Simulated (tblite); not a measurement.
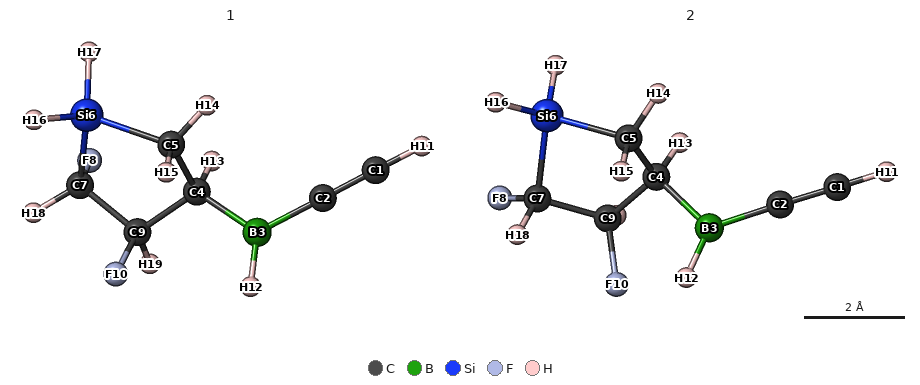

Two geometries of C6H9BF2Si, drawn at one scale. One is the start of a relaxation, the other its converged end. Style: ball-and-stick. Shown at a tilt.

These are results of GFN2-xTB geometry optimisation, gas phase in tblite 0.8.0, not measurements. 

> Which of the two is the end point?

Structure 1 is the relaxed one. After 101 geometry steps the energy has fallen by 0.947 eV. The atom that moves furthest after the best rigid fit is F8 (1.35 Å). By element the largest moves are F 1.35 Å, H 1.29 Å, C 0.42 Å, B 0.18 Å, Si 0.18 Å. Among the contacts that change: C4–C5 1.483 → 1.551 Å, C4–C9 1.463 → 1.528 Å, Si6–C7 1.866 → 1.927 Å, C7–C9 1.492 → 1.531 Å. Bond angles that change, for instance: B3–C4–C9 105.3° → 116.4°, Si6–C7–H18 109.2° → 117.0°, C5–C4–C9 114.0° → 107.0°. Among other motions, torsion angles change about C7–C9 by about 55°, Si6–C7 by about 45°, C4–C9 by about 40°.

Run time: the GFN2-xTB geometry optimisation behind this (19 atoms in its input) took 1.5 s (wall time) on one thread of Arm Neoverse N1, with a peak memory of 0.18 GiB. The host was shared, so the time is rough.
